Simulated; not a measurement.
# Electron bands of Ga₂SSe monolayer

Ga₂SSe monolayer, with a = 3.682 Å in the plane. These bands were computed with PBE (a plane-wave cutoff of 420 eV and 18 × 18 × 1 k-points). Zero is the top of the valence band.

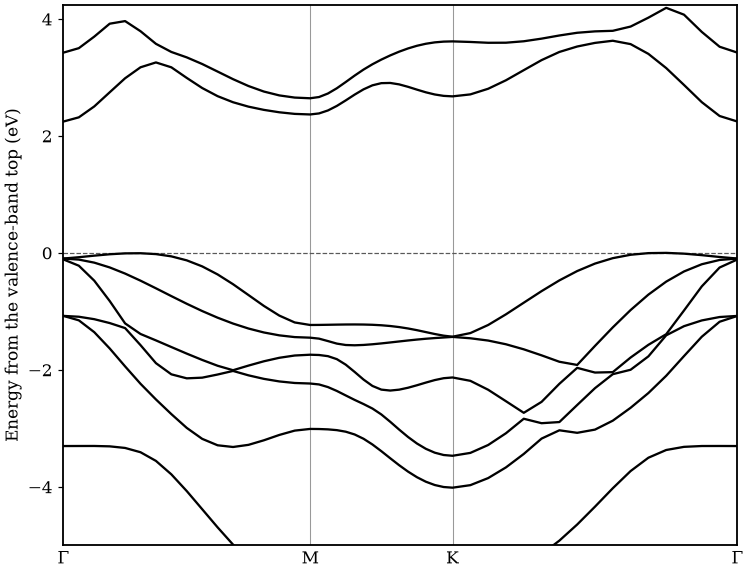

Along this path the valence-band top lies between Γ and K (about 25 % of the way from Γ) and the conduction-band bottom at Γ. That makes an indirect gap of 2.25 eV. Vertical transitions start at 2.34 eV, at Γ. Another maximum, between Γ and M (about 31 % of the way from Γ), lies only 6 meV lower. PBE as a rule gives too small a gap, so the measured one is probably larger. Spin–orbit coupling isn't included.

| point | highest filled (eV) | lowest empty (eV) | difference (eV) |
| --- | --- | --- | --- |
| Γ | −0.10 | 2.25 | 2.34 |
| M | −1.23 | 2.37 | 3.60 |
| K | −1.43 | 2.68 | 4.11 |

Run time: 20 s on 2 threads of Intel Xeon Platinum 8375C at 2.90GHz (Ice Lake), shared host (SCF, bands and DOS, PBE-D3(BJ), Ga2SeS, 4 atoms, k-mesh 18×18×1, cutoff 420 eV).
